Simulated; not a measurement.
**Single-point calculation, with input and output: AlP**

- system: AlP (slab, 4 atoms in the cell)
- method: DFT, PBE, dispersion d3bj, plane waves, PAW, PAW set soft_1

The run did not end well. Figures and captions count atoms from 1; the log counts them from 0 in places.

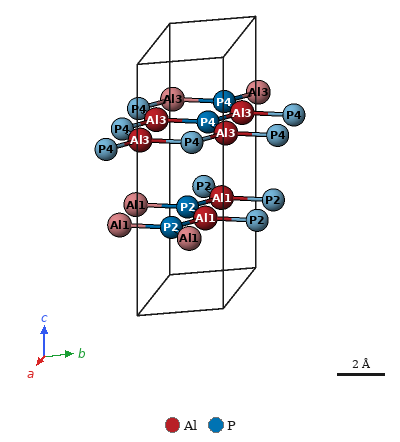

**Figure 1.** The input geometry (ball-and-stick view of the 2 × 1 repeat of the cell, with the vacuum cut short, seen slightly off an axis; neighbours outside the cell are drawn fainter; atoms are numbered from 1 in the order of the input). An atom can appear more than once, as a periodic image. Near neighbours in the periodic cell (some may lie outside the picture): Al has 3 P at 2.27 Å; P has 3 Al at 2.27 Å.

Outcome:

| quantity | value |
| --- | --- |
| outcome | stopped at the time limit |
| hardware | 1 thread of Intel Xeon (Granite Rapids), 32 GiB of memory available, shared host |
| wall time | 45 s |
| peak memory | 0.43 GiB |

A setting was made wrong on purpose: mixing far too strong (`scf.mixing`). Undamped mixing lets the charge slosh. The run was cut off by its time limit, so the output is incomplete.

Input file:
```yaml
crystal:
  lattice:
    - [3.9263063743, 0.0, 0.0]
    - [-1.9631531871, 3.4002810632, 0.0]
    - [0.0, 0.0, 17.5175104706]
  atoms:
    - { symbol: Al, position: [0.3333333333, 0.6666666667, 0.2573856167] }
    - { symbol: P, position: [0.6666666667, 0.3333333333, 0.2568858176] }
    - { symbol: Al, position: [0.8333333333, 1.0, 0.4919369385] }
    - { symbol: P, position: [1.1666666667, 0.6666666667, 0.4914371394] }
basis:
  ecutwfc: 420
kpoints:
  mp_grid: { grid: [9, 9, 1] }
hamiltonian:
  xc: pbe
  pseudopotentials: { kind: paw, paw: { folder: soft_1 } }
  dispersion: d3bj
scf:
  occupations: { method: gaussian, width: 0.05 }
  mixing: { algorithm: broyden, beta: 1.0, ndim: 1, preconditioner: none }
  max_iter: 60
output:
  forces: true
  eigenvalues: true
efield:
  axis: 3
  dipole_correction: true
  ramp_width: 0.04
```

Launched with:
```bash
dft run input.yaml --threads 1 --pin off --max-ram 3072MiB --backend cpu --events-out ev --progress --plain --runs-dir out
```

The program's output:
```
Engine: dft, x86_64-unknown-linux-gnu
Pseudopotentials: kind: paw
Pseudopotential: Al, paw, valence charge 3, recommended cutoff 420 eV (normal), [file]
Pseudopotential: P, paw, valence charge 5, recommended cutoff 420 eV (normal), [file]
Functional definition: PBE
  parameter kappa = 0.804
  parameter beta = 0.06672455060314922
  exchange = pbe_x(kappa = kappa, mu = beta*pi^2/3)
  correlation = pbe_c(beta = beta)
Crystal: 4 atoms, lattice volume = 233.868 Å³
Basis set: ecut = 420 eV, 4583 PW (Γ), exchange–correlation on 54×54×240 points (8 copies of the dense FFT grid, shifted against one another)
Bands: 12, of which v1, the nominal top of the filled ones, is band 8 counted from 1 (7 counted from 0)
Symmetry: 1 space group operations
Space group: P1 (ITA 1), of the structure as read, at distance tolerance 6.2e-5 Å
k-points: 41 of 81 (time reversal used)
Non-local potential: Al, projectors of the file, l = 0: 2, l = 1: 2, l = 2: 1
Non-local potential: P, projectors of the file, l = 0: 2, l = 1: 2, l = 2: 1
PAW form: soft (Blöchl's): semilocal exchange-correlation on the pseudo side does not see the compensation charge
PAW one-centre angular grid: Al, 110 points (default); XC on 64 Gauss nodes
PAW one-centre angular grid: P, 110 points (default); XC on 64 Gauss nodes
Initial density: superposition of atomic densities (neutral atoms: chi_scale 0, normalization atom)
Initial wavefunctions: pseudopotential atomic-orbital guess
Functional: x = pbe(κ = 0.804, μ = 0.2195149727645171), c = pbe(β = 0.06672455060314922)
SCF iter   1: F=—  HF=-2588.772092 eV  |F-HF|=—  |Δ(HF+E_count)|=         —  Δρ=3.20e-2  dr2=4.26e0  ethr=3.10e-3  p=0.000 e·Å  D=3.87e-8 V/Å  ΔV_dip=-0.00 eV  dr2_dipole=1.04e-3  V_vac-E_F(+/−)=6.02/6.02 eV  ⟨swp⟩=9.7  Hψ=4673  notcnv=0
efield: sawtooth ramp at fractional position 0.8544 (placed from the atoms, in the widest stretch of the axis that holds none; the zero of the levels goes with the place), width 0.0400; the density the first Hamiltonian is built on has a dipole p = 0.000 e·Å; the dipole correction subtracts the counter field D = 3.87e-8 V/Å, which shifts the + side's vacuum level by -0.00 eV against the − side's; the planar-averaged density in the ramp window peaks in size at 2.4e-7 e/Å³
SCF iter   2: F=—  HF=-2589.288630 eV  |F-HF|=—  |Δ(HF+E_count)|=   5.17e-1  Δρ=3.29e-2  dr2=5.48e0  ethr=3.10e-3  p=0.052 e·Å  D=4.01e-2 V/Å  ΔV_dip=-0.70 eV  dr2_dipole=1.98e-2  V_vac-E_F(+/−)=2.30/3.00 eV  ⟨swp⟩=4.3  Hψ=1890  notcnv=0  κ⁻¹=1.0e0(r=1)
SCF iter   3: F=—  HF=-2587.597979 eV  |F-HF|=—  |Δ(HF+E_count)|=    1.69e0  Δρ=4.65e-3  dr2=3.52e-1  ethr=3.10e-3  p=-0.054 e·Å  D=-4.15e-2 V/Å  ΔV_dip=0.73 eV  dr2_dipole=4.16e-2  V_vac-E_F(+/−)=5.11/4.39 eV  ⟨swp⟩=4.6  Hψ=1891  notcnv=0  κ⁻¹=1.0e0(r=1)
SCF iter   4: F=—  HF=-2587.924248 eV  |F-HF|=—  |Δ(HF+E_count)|=   3.26e-1  Δρ=8.85e-3  dr2=1.58e0  ethr=2.20e-3  p=0.206 e·Å  D=1.60e-1 V/Å  ΔV_dip=-2.80 eV  dr2_dipole=3.19e-1  V_vac-E_F(+/−)=2.25/5.04 eV  ⟨swp⟩=4.7  Hψ=1987  notcnv=0  κ⁻¹=1.0e0(r=1)
SCF iter   5: F=—  HF=-2587.534671 eV  |F-HF|=—  |Δ(HF+E_count)|=   3.90e-1  Δρ=3.76e-3  dr2=9.28e-2  ethr=2.20e-3  p=-0.021 e·Å  D=-1.63e-2 V/Å  ΔV_dip=0.29 eV  dr2_dipole=1.08e-2  V_vac-E_F(+/−)=4.20/3.92 eV  ⟨swp⟩=4.2  Hψ=1536  notcnv=0  κ⁻¹=1.0e0(r=1)
SCF iter   6: F=—  HF=-2587.629894 eV  |F-HF|=—  |Δ(HF+E_count)|=   9.52e-2  Δρ=5.82e-3  dr2=4.86e-1  ethr=5.80e-4  p=0.076 e·Å  D=5.90e-2 V/Å  ΔV_dip=-1.03 eV  dr2_dipole=3.04e-2  V_vac-E_F(+/−)=4.30/5.34 eV  ⟨swp⟩=4.0  Hψ=1617  notcnv=0  κ⁻¹=1.0e0(r=1)
SCF iter   7: F=—  HF=-2587.527463 eV  |F-HF|=—  |Δ(HF+E_count)|=   1.02e-1  Δρ=2.50e-3  dr2=8.37e-2  ethr=5.80e-4  p=0.043 e·Å  D=3.34e-2 V/Å  ΔV_dip=-0.58 eV  dr2_dipole=5.72e-3  V_vac-E_F(+/−)=3.76/4.35 eV  ⟨swp⟩=4.4  Hψ=1398  notcnv=0  κ⁻¹=1.0e0(r=1)
SCF iter   8: F=—  HF=-2587.597285 eV  |F-HF|=—  |Δ(HF+E_count)|=   6.98e-2  Δρ=4.55e-3  dr2=3.18e-1  ethr=5.23e-4  p=-0.106 e·Å  D=-8.21e-2 V/Å  ΔV_dip=1.44 eV  dr2_dipole=1.46e-1  V_vac-E_F(+/−)=5.03/3.59 eV  ⟨swp⟩=4.4  Hψ=1645  notcnv=0  κ⁻¹=1.0e0(r=1)
SCF iter   9: F=—  HF=-2587.559234 eV  |F-HF|=—  |Δ(HF+E_count)|=   3.81e-2  Δρ=3.13e-3  dr2=2.14e-1  ethr=5.23e-4  p=0.085 e·Å  D=6.54e-2 V/Å  ΔV_dip=-1.15 eV  dr2_dipole=4.15e-2  V_vac-E_F(+/−)=3.91/5.05 eV  ⟨swp⟩=4.8  Hψ=1717  notcnv=0  κ⁻¹=1.0e0(r=1)
SCF iter  10: F=—  HF=-2587.701275 eV  |F-HF|=—  |Δ(HF+E_count)|=   1.42e-1  Δρ=6.42e-3  dr2=8.51e-1  ethr=5.23e-4  p=0.053 e·Å  D=4.10e-2 V/Å  ΔV_dip=-0.72 eV  dr2_dipole=1.18e-2  V_vac-E_F(+/−)=3.23/3.95 eV  ⟨swp⟩=4.8  Hψ=1731  notcnv=0  defer=1  κ⁻¹=1.0e0(r=1)
SCF iter  11: F=—  HF=-2587.741884 eV  |F-HF|=—  |Δ(HF+E_count)|=   4.06e-2  Δρ=5.84e-3  dr2=8.50e-1  ethr=5.23e-4  p=-0.204 e·Å  D=-1.58e-1 V/Å  ΔV_dip=2.76 eV  dr2_dipole=5.07e-1  V_vac-E_F(+/−)=5.75/2.99 eV  ⟨swp⟩=5.3  Hψ=1860  notcnv=0  κ⁻¹=1.0e0(r=1)
SCF iter  12: F=—  HF=-2588.468800 eV  |F-HF|=—  |Δ(HF+E_count)|=   7.27e-1  Δρ=1.43e-2  dr2=5.55e0  ethr=5.23e-4  p=0.318 e·Å  D=2.46e-1 V/Å  ΔV_dip=-4.31 eV  dr2_dipole=1.95e0  V_vac-E_F(+/−)=3.25/7.56 eV  ⟨swp⟩=5.6  Hψ=1955  notcnv=0  κ⁻¹=1.0e0(r=1)
SCF iter  13: F=—  HF=-2588.162637 eV  |F-HF|=—  |Δ(HF+E_count)|=   3.06e-1  Δρ=1.17e-2  dr2=2.82e0  ethr=5.23e-4  p=0.152 e·Å  D=1.18e-1 V/Å  ΔV_dip=-2.06 eV  dr2_dipole=1.86e-1  V_vac-E_F(+/−)=2.23/4.29 eV  ⟨swp⟩=5.9  Hψ=2155  notcnv=0  κ⁻¹=1.0e0(r=1)
SCF iter  14: F=—  HF=-2602.086042 eV  |F-HF|=—  |Δ(HF+E_count)|=    1.39e1  Δρ=6.97e-2  dr2=2.83e2  ethr=5.23e-4  p=-0.983 e·Å  D=-7.61e-1 V/Å  ΔV_dip=13.33 eV  dr2_dipole=1.71e2  V_vac-E_F(+/−)=12.82/-0.50 eV  ⟨swp⟩=10.4  Hψ=2921  notcnv=0  defer=10  κ⁻¹=1.0e0(r=1)
SCF iter  15: F=—  HF=-2592.605952 eV  |F-HF|=—  |Δ(HF+E_count)|=    9.48e0  Δρ=3.37e-2  dr2=2.41e1  ethr=5.23e-4  p=0.053 e·Å  D=4.13e-2 V/Å  ΔV_dip=-0.72 eV  dr2_dipole=5.07e-1  V_vac-E_F(+/−)=8.20/8.92 eV  ⟨swp⟩=7.2  Hψ=2781  notcnv=0  κ⁻¹=1.0e0(r=1)
SCF iter  16: F=—  HF=-2664.450948 eV  |F-HF|=—  |Δ(HF+E_count)|=    7.18e1  Δρ=1.20e-1  dr2=1.05e3  ethr=5.23e-4  p=1.110 e·Å  D=8.59e-1 V/Å  ΔV_dip=-15.05 eV  dr2_dipole=8.96e2  V_vac-E_F(+/−)=-5.97/9.07 eV  ⟨swp⟩=18.4  Hψ=8533  notcnv=0  defer=12  κ⁻¹=1.0e0(r=1)
SCF iter  17: F=—  HF=-2771.272676 eV  |F-HF|=—  |Δ(HF+E_count)|=    1.07e2  Δρ=1.49e-1  dr2=1.69e3  ethr=5.23e-4  p=-2.356 e·Å  D=-1.82e0 V/Å  ΔV_dip=31.93 eV  dr2_dipole=1.58e3  V_vac-E_F(+/−)=24.82/-7.05 eV  ⟨swp⟩=20.3  Hψ=12046  notcnv=0  defer=64  κ⁻¹=1.0e0(r=1)
SCF iter  18: F=—  HF=-3286.041015 eV  |F-HF|=—  |Δ(HF+E_count)|=    5.15e2  Δρ=1.80e-1  dr2=1.21e3  ethr=5.23e-4  p=-1.598 e·Å  D=-1.24e0 V/Å  ΔV_dip=21.66 eV  dr2_dipole=1.00e1  V_vac-E_F(+/−)=177.06/155.97 eV  ⟨swp⟩=28.4  Hψ=14598  notcnv=0  defer=149  κ⁻¹=1.0e0(r=1)
SCF iter  19: F=—  HF=-4724.243306 eV  |F-HF|=—  |Δ(HF+E_count)|=    1.44e3  Δρ=1.89e-1  dr2=3.20e3  ethr=5.23e-4  p=21.772 e·Å  D=1.68e1 V/Å  ΔV_dip=-295.10 eV  dr2_dipole=3.94e3  V_vac-E_F(+/−)=-11.66/282.81 eV  ⟨swp⟩=41.5  Hψ=23948  notcnv=6  defer=155  κ⁻¹=1.0e0(r=1)
SCF iter  20: F=—  HF=-3828.199147 eV  |F-HF|=—  |Δ(HF+E_count)|=    8.96e2  Δρ=1.86e-1  dr2=2.72e3  ethr=5.23e-4  p=-16.504 e·Å  D=-1.28e1 V/Å  ΔV_dip=223.70 eV  dr2_dipole=3.57e3  V_vac-E_F(+/−)=210.79/-12.02 eV  ⟨swp⟩=36.8  Hψ=22543  notcnv=1  defer=155  κ⁻¹=1.0e0(r=1)
SCF iter  21: F=—  HF=-4342.085540 eV  |F-HF|=—  |Δ(HF+E_count)|=    5.14e2  Δρ=2.13e-1  dr2=2.41e3  ethr=5.23e-4  p=3.350 e·Å  D=2.59e0 V/Å  ΔV_dip=-45.40 eV  dr2_dipole=5.01e1  V_vac-E_F(+/−)=276.66/322.52 eV  ⟨swp⟩=41.6  Hψ=23006  notcnv=4  defer=156  κ⁻¹=1.0e0(r=1)
SCF iter  22: F=—  HF=-4157.189479 eV  |F-HF|=—  |Δ(HF+E_count)|=    1.85e2  Δρ=1.84e-1  dr2=2.54e3  ethr=5.23e-4  p=23.420 e·Å  D=1.81e1 V/Å  ΔV_dip=-317.42 eV  dr2_dipole=4.13e3  V_vac-E_F(+/−)=-12.21/304.32 eV  ⟨swp⟩=44.4  Hψ=25604  notcnv=14  defer=163  κ⁻¹=1.0e0(r=1)
SCF iter  23: F=—  HF=-5386.251665 eV  |F-HF|=—  |Δ(HF+E_count)|=    1.23e3  Δρ=1.95e-1  dr2=3.23e3  ethr=5.23e-4  p=-29.859 e·Å  D=-2.31e1 V/Å  ΔV_dip=404.71 eV  dr2_dipole=4.61e3  V_vac-E_F(+/−)=391.47/-12.18 eV  ⟨swp⟩=45.2  Hψ=27080  notcnv=44  defer=155  κ⁻¹=1.0e0(r=1)
SCF iter  24: F=—  HF=-4371.453882 eV  |F-HF|=—  |Δ(HF+E_count)|=    1.01e3  Δρ=2.17e-1  dr2=2.47e3  ethr=5.23e-4  p=-4.057 e·Å  D=-3.14e0 V/Å  ΔV_dip=54.98 eV  dr2_dipole=7.17e1  V_vac-E_F(+/−)=328.06/273.89 eV  ⟨swp⟩=39.8  Hψ=21928  notcnv=0  defer=155  κ⁻¹=1.0e0(r=1)
```

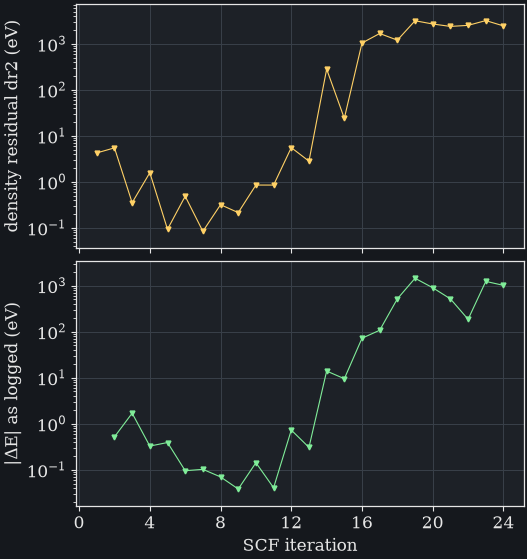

**Figure 2.** Convergence of the self-consistent field: density residual dr2 and size of the energy change against the SCF iteration. The run ended after 24 iterations.
